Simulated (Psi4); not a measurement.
# Run report: BNH3, saddle-point search (part 1 of 3)

The run: saddle-point search of BNH3, multiplicity 2. Method and program: BLYP/6-31G*, UKS (Psi4 1.11).

The run did not end well.

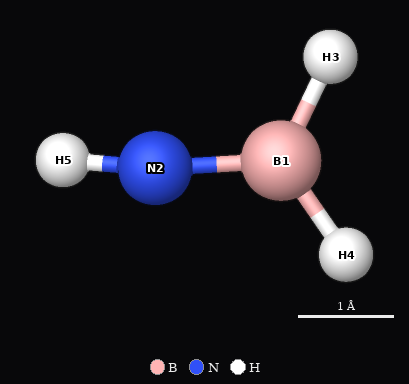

Fig. 1: The starting structure (ball-and-stick view, seen at a tilt; atoms are numbered from 1 in the order of the input).

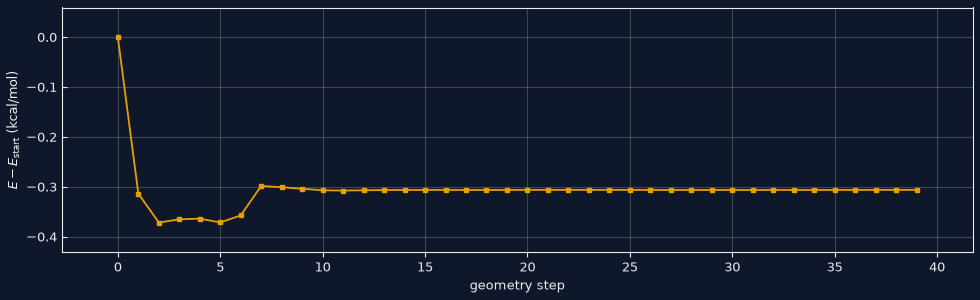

Fig. 2: Progress of the saddle-point search, step by step (steps are counted from 0).

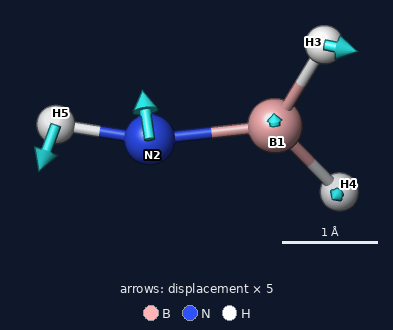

Fig. 3: The starting structure with the displacements as teal arrows, magnified 5 times (ball-and-stick view, seen at a tilt). The two geometries are laid on each other by the best rigid fit. The relaxation stopped without meeting its thresholds, so the last structure isn't shown to be converged. The energy falls by 0.31 kcal/mol in 39 geometry steps. The largest force component goes from 0.38 to 0.037 eV/Å. N2 moves most after the best rigid fit: 0.11 Å. Largest moves by element: N 0.11 Å, H 0.11 Å, B 0.03 Å. Distances before and after: B1–H4 1.204 → 1.218 Å, N2–H5 0.999 → 1.008 Å, B1–H3 1.210 → 1.219 Å, B1–N2 1.329 → 1.335 Å. Among the angles that change: B1–N2–H5 163.9° → 179.1°, N2–B1–H3 118.8° → 121.1°, H3–B1–H4 119.9° → 117.8°. (Atoms are counted from 1 in the order of the input.)

The input and output of the run follow.

### Input (bh3n.inp)
```
memory 1600 MB

molecule molecule1 {
  0 2
  B     -0.310800    -0.370100    -0.091600
  N      0.531200     0.655200    -0.019800
  H     -1.219746    -0.435319     0.704829
  H     -0.182917    -1.225347    -0.928799
  H      1.208400     1.321700     0.289300
  symmetry c1
}

set globals {
  reference       uks
  opt_type        ts
  full_hess_every 0
  geom_maxiter    40
}

e_tot = optimize('blyp/6-31G*')
```

Run as:
```bash
psi4 -i bh3n.inp -o bh3n.out -n 1
```

### The program's output
```
Psi4 1.11 release

gradient() will perform analytic gradient computation.

   => Loading Basis Set <=

    Name: 6-31G*
    Role: ORBITAL
    Keyword: BASIS

         ---------------------------------------------------------
                                   SCF
                              UKS Reference
                        1 Threads,   1525 MiB Core
         ---------------------------------------------------------

  ==> Geometry <==

    Molecular point group: c1
    Full point group: C1

    Geometry (in Angstrom), charge = 0, multiplicity = 2:

       Center              X                  Y                   Z               Mass
    ------------   -----------------  -----------------  -----------------  -----------------
         B           -0.447088255324    -0.539834500537    -0.048088858629    11.009305360000
         N            0.394911744676     0.485465499463     0.023711141371    14.003074004430
         H           -1.356034255324    -0.605053500537     0.748340141371     1.007825032230
         H           -0.319205255324    -1.395081500537    -0.885287858629     1.007825032230
         H            1.072111744676     1.151965499463     0.332811141371     1.007825032230

  Running in c1 symmetry.

  Rotational constants: A =      7.45089  B =      0.99406  C =      0.88131 [cm^-1]
  Rotational constants: A = 223372.01203  B =  29801.02274  C =  26421.04655 [MHz]
  Nuclear repulsion =   27.147632053520198

  Charge       = 0
  Multiplicity = 2
  Electrons    = 15
  Nalpha       = 8
  Nbeta        = 7

  ==> Algorithm <==

  SCF Algorithm Type is DF.
  DIIS enabled.
  MOM disabled.
  Fractional occupation disabled.
  Guess Type is SAD.
  Energy threshold   = 1.00e-08
  Density threshold  = 1.00e-08
  Integral threshold = 1.00e-12

  ==> Primary Basis <==

  Basis Set: 6-31G*
    Blend: 6-31G*
    Number of shells: 18
    Number of basis functions: 36
    Number of Cartesian functions: 36
    Spherical Harmonics?: false
    Max angular momentum: 2

  ==> DFT Potential <==

   => LibXC <=

    Version 7.1.2

   => Composite Functional: BLYP <=

    BLYP GGA Exchange-Correlation Functional

    Deriv               =              1
    GGA                 =           TRUE
    Meta                =          FALSE

    Exchange Hybrid     =          FALSE
    MP2 Hybrid          =          FALSE

   => Exchange Functionals <=

    1.0000     XC_GGA_X_B88

   => Correlation Functionals <=

    1.0000     XC_GGA_C_LYP

   => LibXC Density Thresholds  <==

    XC_GGA_C_LYP:  1.00E-14
    XC_GGA_X_B88:  1.00E-15

   => Molecular Quadrature <=

    Radial Scheme          =       TREUTLER
    Pruning Scheme         =           NONE
    Nuclear Scheme         =       TREUTLER

    Blocking Scheme        =         OCTREE
    BS radius alpha        =              1
    Pruning alpha          =              1
    Radial Points          =             75
    Spherical Points       =            302
    Total Points           =         108605
    Total Blocks           =            871
    Max Points             =            256
    Max Functions          =             36
    Weights Tolerance      =       1.00E-15

   => Loading Basis Set <=

    Name: (6-31G* AUX)
    Role: JKFIT
    Keyword: DF_BASIS_SCF

  ==> Integral Setup <==

  DFHelper Memory: AOs need 0.003 GiB; user supplied 1.008 GiB.
  SCF_SUBTYPE=INCORE selected. In-core MEM_DF algorithm will be used.
  Using in-core AOs.

  ==> MemDFJK: Density-Fitted J/K Matrices <==

    J tasked:                   Yes
    K tasked:                    No
    wK tasked:                   No
    Memory [MiB]:              1032
    Algorithm:                 Core
    Schwarz Cutoff:           1E-12
    Mask sparsity (%):       0.0000
    Fitting Condition:        1E-10

   => Auxiliary Basis Set <=

  Basis Set: (6-31G* AUX)
    Blend: CC-PVDZ-JKFIT
    Number of shells: 75
    Number of basis functions: 237
    Number of Cartesian functions: 237
    Spherical Harmonics?: false
    Max angular momentum: 3

  Cached 100.0% of DFT collocation blocks in 0.110 [GiB].

  Minimum eigenvalue in the overlap matrix is 1.1974597927E-02.
  Reciprocal condition number of the overlap matrix is 2.0244747861E-03.
    Using symmetric orthogonalization.

  ==> Pre-Iterations <==

  SCF Guess: Superposition of Atomic Densities via on-the-fly atomic UHF (no occupation information).

   -------------------------
    Irrep   Nso     Nmo
   -------------------------
     A         36      36
   -------------------------
    Total      36      36
   -------------------------

  ==> Iterations <==

                           Total Energy        Delta E     RMS |[F,P]|

   @DF-UKS iter SAD:   -80.83127360979395   -8.08313e+01   0.00000e+00
   @DF-UKS iter   1:   -81.06689134096416   -2.35618e-01   1.95914e-02 ADIIS/DIIS
   @DF-UKS iter   2:   -80.30941997777691    7.57471e-01   3.56136e-02 ADIIS/DIIS
   @DF-UKS iter   3:   -81.27714801941747   -9.67728e-01   6.06898e-03 ADIIS/DIIS
   @DF-UKS iter   4:   -81.30496570255916   -2.78177e-02   3.19891e-03 ADIIS/DIIS
   @DF-UKS iter   5:   -81.31248514105692   -7.51944e-03   5.90259e-04 ADIIS/DIIS
   @DF-UKS iter   6:   -81.31278984123843   -3.04700e-04   1.25220e-04 ADIIS/DIIS
   @DF-UKS iter   7:   -81.31280178782116   -1.19466e-05   1.33744e-05 DIIS
   @DF-UKS iter   8:   -81.31280209842745   -3.10606e-07   4.71490e-06 DIIS
   @DF-UKS iter   9:   -81.31280212396344   -2.55360e-08   1.32658e-06 DIIS
   @DF-UKS iter  10:   -81.31280212589769   -1.93425e-09   2.79340e-07 DIIS
   @DF-UKS iter  11:   -81.31280212600083   -1.03142e-10   6.90150e-08 DIIS
   @DF-UKS iter  12:   -81.31280212600645   -5.61329e-12   1.86274e-08 DIIS
   @DF-UKS iter  13:   -81.31280212600682   -3.69482e-13   2.47017e-09 DIIS
  Energy and wave function converged.

  ==> Post-Iterations <==

   Electrons on quadrature grid:
      Nalpha   =    7.9999999607 ; deviation = -3.929e-08
      Nbeta    =    7.0000002543 ; deviation = 2.543e-07
      Ntotal   =   15.0000002151 ; deviation = 2.151e-07

   @Spin Contamination Metric:   5.217873098E-03
   @S^2 Expected:                7.500000000E-01
   @S^2 Observed:                7.552178731E-01
   @S   Expected:                5.000000000E-01
   @S   Observed:                5.000000000E-01

    Orbital Energies [Eh]
    ---------------------

    Alpha Occupied:

       1A    -14.045538     2A     -6.526860     3A     -0.763237
       4A     -0.501576     5A     -0.367711     6A     -0.340060
       7A     -0.256719     8A     -0.211210

    Alpha Virtual:

       9A     -0.002760    10A      0.065150    11A      0.148738
      12A      0.191538    13A      0.232496    14A      0.392759
      15A      0.412598    16A      0.427451    17A      0.494432
      18A      0.687100    19A      0.714521    20A      0.818128
      21A      0.848729    22A      0.858868    23A      1.029658
      24A      1.160897    25A      1.189691    26A      1.360057
      27A      1.453516    28A      1.555123    29A      1.700889
      30A      1.758764    31A      1.871941    32A      2.178450
      33A      2.233626    34A      2.758827    35A      3.382210
      36A      3.721200

    Beta Occupied:

       1A    -14.031037     2A     -6.527956     3A     -0.729757
       4A     -0.493079     5A     -0.354090     6A     -0.310328
       7A     -0.242393

    Beta Virtual:

       8A     -0.143407     9A     -0.000655    10A      0.072925
      11A      0.155854    12A      0.195165    13A      0.246379
      14A      0.399436    15A      0.409465    16A      0.430457
      17A      0.502585    18A      0.700641    19A      0.758560
      20A      0.825921    21A      0.865042    22A      0.885690
      23A      1.043177    24A      1.170287    25A      1.190607
      26A      1.364551    27A      1.472357    28A      1.580730
      29A      1.751722    30A      1.794731    31A      1.885981
      32A      2.191211    33A      2.263248    34A      2.780293
      35A      3.381949    36A      3.757618

    Final Occupation by Irrep:
              A
    DOCC [     7 ]
    SOCC [     1 ]
    NA   [     8 ]
    NB   [     7 ]

  @DF-UKS Final Energy:   -81.31280212600682

   => Energetics <=

    Nuclear Repulsion Energy =             27.1476320535201978
    One-Electron Energy =                -162.5707834282414979
    Two-Electron Energy =                  66.1170630777706663
    DFT Exchange-Correlation Energy =     -12.0067138290561797
    Empirical Dispersion Energy =           0.0000000000000000
    VV10 Nonlocal Energy =                  0.0000000000000000
    Total Energy =                        -81.3128021260068152

  UHF NO Occupations:
  HONO-2 :    6  A 1.9993076
  HONO-1 :    7  A 1.9989182
  HONO-0 :    8  A 1.0000000
  LUNO+0 :    9  A 0.0010818
  LUNO+1 :   10  A 0.0006924
  LUNO+2 :   11  A 0.0004962
  LUNO+3 :   12  A 0.0002324

Computation Completed

Properties will be evaluated at   0.000000,   0.000000,   0.000000 [a0]

Properties computed using the SCF density matrix

 Multipole Moments:

 ------------------------------------------------------------------------------------
     Multipole            Electronic (a.u.)      Nuclear  (a.u.)        Total (a.u.)
 ------------------------------------------------------------------------------------

 L = 1.  Multiply by 2.5417464519 to convert [e a0] to [Debye]
 Dipole X            :          0.5478084           -0.1401928            0.4076157
 Dipole Y            :          0.6548103           -0.2817270            0.3730833
 Dipole Z            :         -0.0396222            0.2294073            0.1897851
 Magnitude           :                                                    0.5842603

 ------------------------------------------------------------------------------------

	total time  =          4 seconds =       0.07 minutes

         ------------------------------------------------------------
                                   SCF GRAD
         ------------------------------------------------------------

  ==> Geometry <==

    Molecular point group: c1
    Full point group: C1

    Geometry (in Angstrom), charge = 0, multiplicity = 2:

       Center              X                  Y                   Z               Mass
    ------------   -----------------  -----------------  -----------------  -----------------
         B           -0.447088255324    -0.539834500537    -0.048088858629    11.009305360000
         N            0.394911744676     0.485465499463     0.023711141371    14.003074004430
         H           -1.356034255324    -0.605053500537     0.748340141371     1.007825032230
         H           -0.319205255324    -1.395081500537    -0.885287858629     1.007825032230
         H            1.072111744676     1.151965499463     0.332811141371     1.007825032230

  Nuclear repulsion =   27.147632053520198

  ==> Basis Set <==

  Basis Set: 6-31G*
    Blend: 6-31G*
    Number of shells: 18
    Number of basis functions: 36
    Number of Cartesian functions: 36
    Spherical Harmonics?: false
    Max angular momentum: 2

  ==> DFJKGrad: Density-Fitted SCF Gradients <==

    Gradient:                    1
    J tasked:                  Yes
    K tasked:                   No
    wK tasked:                  No
    Integrals threads:           1
    Memory [MiB]:             1144
    Schwarz Cutoff:          1E-12
    Fitting Condition:       1E-10

   => Auxiliary Basis Set <=

  Basis Set: (6-31G* AUX)
    Blend: CC-PVDZ-JKFIT
    Number of shells: 75
    Number of basis functions: 237
    Number of Cartesian functions: 237
    Spherical Harmonics?: false
    Max angular momentum: 3

   => Molecular Quadrature <=

    Radial Scheme          =       TREUTLER
    Pruning Scheme         =           NONE
    Nuclear Scheme         =       TREUTLER

    Blocking Scheme        =         OCTREE
    BS radius alpha        =              1
    Pruning alpha          =              1
    Radial Points          =             75
    Spherical Points       =            302
    Total Points           =         108605
    Total Blocks           =            871
    Max Points             =            256
    Max Functions          =             36
    Weights Tolerance      =       1.00E-15

  -Total Gradient:
     Atom            X                  Y                   Z
    ------   -----------------  -----------------  -----------------
       1        0.001472165644     0.003838308909    -0.002806301150
       2       -0.001709361590    -0.001611763721     0.002922855958
       3        0.004712740827     0.001523244960    -0.001306435840
       4        0.001500418216     0.003607032763     0.003857987168
       5       -0.005980638640    -0.007360381396    -0.002657158536

	total time  =          0 seconds =       0.00 minutes

         ----------------------------------------------------------
                                   FINDIF
         ----------------------------------------------------------

  Using finite-differences of gradients to determine vibrational frequencies and
  normal modes. Resulting frequencies are only valid at stationary points.
    Generating geometries for use with 3-point formula.
    Displacement size will be 5.00e-03.
    Number of atoms is 5.
    Number of irreps is 1.
    Number of SALCs is 9.
    Translations projected? 1. Rotations projected? 1.
    Index of SALCs per irrep:
      1 :  0  1  2  3  4  5  6  7  8
    Number of SALCs per irrep:
      Irrep 1: 9
    Number of geometries (including reference) is 19.
    Number of displacements per irrep:
      Irrep 1: 18
 19 displacements needed ...

  //>>>>>>>>>>>>>>>>>>>>>>>>>>>>>>>>>>>//
  //    FiniteDifference Computations  //
  //<<<<<<<<<<<<<<<<<<<<<<<<<<<<<<<<<<<//

    -----------------------------------------------------------------------
                               Psi4 1.11 release

    h
    h
    h

    -----------------------------------------------------------------------

    Memory:     1.5 GiB
    Threads:    1
                ecpint, einsums, f̶o̶r̶t̶e̶, gauxc, gcp, g̶d̶m̶a̶, geometric, g̶p̶u̶_̶d̶f̶c̶c̶,
                i̶n̶t̶e̶g̶r̶a̶t̶o̶r̶x̶x̶, i̶p̶i̶, libefp, m̶d̶i̶, m̶p̶2̶d̶, m̶r̶c̶c̶, ooo,
                o̶p̶e̶n̶f̶e̶r̶m̶i̶o̶n̶p̶s̶i̶4̶, pcmsolver, p̶s̶i̶4̶f̶o̶c̶k̶c̶i̶, p̶s̶i̶x̶a̶s̶,
                p̶y̶e̶i̶n̶s̶u̶m̶s̶, r̶e̶s̶p̶, s̶i̶m̶i̶n̶t̶, s̶n̶s̶m̶p̶2̶,
                v̶2̶r̶d̶m̶_̶c̶a̶s̶s̶c̶f̶

gradient() will perform analytic gradient computation.

  ==> Geometry <==

    Molecular point group: c1
    Full point group: C1

    Geometry (in Bohr), charge = 0, multiplicity = 2:
```

Cost: the Psi4 run behind this (5 atoms in its input) lasted 3.5 min of wall time on one thread of AMD EPYC 7R43 (Zen 3). The host was shared, so the time is rough.
